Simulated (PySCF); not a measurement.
## Single-point calculation, with input and output: Hf$_{2}$ (charge +1)

Hf$_{2}$, charge +1, multiplicity 2, computed with UKS BP86, Hf def2-SVP with ECP60; non-relativistic Hamiltonian with a scalar-relativistic core potential; density fitting (PySCF 2.14.0).

The run did not end well.

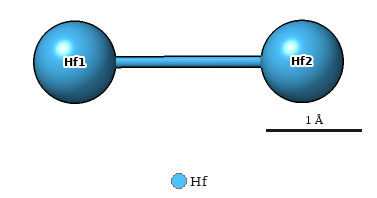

Fig. 1: The input geometry (ball-and-stick view, seen at a tilt; atoms are numbered from 1 in the order of the input). Sticks mark near contacts. Bond lengths as drawn: Hf–Hf 2.39 Å.

Outcome:

- outcome: not converged
- hardware: 2 threads of Arm Neoverse V1, 24 GiB of memory available, shared host
- peak memory: 1.3 GiB

Some settings of this run were drawn to be unusual or wrong. The run did not converge. Its last values are not results. The SCF reached its limit of 3 cycles.

The input:
```python
mol = gto.M(atom='''
Hf    -0.00000    -0.00000     1.19648
Hf     0.00000     0.00000    -1.19648''',
    basis={'Hf': 'def2-SVP'},
    ecp={'Hf': 'def2-SVP'},
    charge=1, spin=1)
mf = dft.UKS(mol, xc='B88,P86')
mf.grids.atom_grid = (50, 194)  # f atoms: at least (60, 302), unpruned
mf = mf.density_fit()  # Hf def2-universal-JKFIT
mf.conv_tol = 1e-08; mf.max_cycle = 3
mf.kernel(dm0)
```

The script is an equivalent of the set-up of the self-consistent field. The run itself was carried out by a driver, which started from the orbitals of the step before it where there was one and computed the further properties.

Command:
```bash
OMP_NUM_THREADS=2 python <driver script>
```

Output:
```
init E= -94.240656023387
  HOMO = -0.520869089559  LUMO = -0.513958900172  gap/eV = 0.18804
cycle= 1 E= -95.3549301368236  delta_E= -1.11  |g|= 0.699  |ddm|= 2.74
cycle= 2 E= -94.2807904905783  delta_E= 1.07  |g|= 1.26  |ddm|= 6.51
  HOMO = -0.331528507575  LUMO = -0.317897338774  gap/eV = 0.37092
cycle= 3 E= -95.7270165436582  delta_E= -1.45  |g|= 0.0491  |ddm|= 6.17
SCF not converged.
```

The PySCF run behind this (2 atoms in its input) lasted 0.3 s of wall time on 2 threads of Arm Neoverse V1. The machine was shared with other jobs.
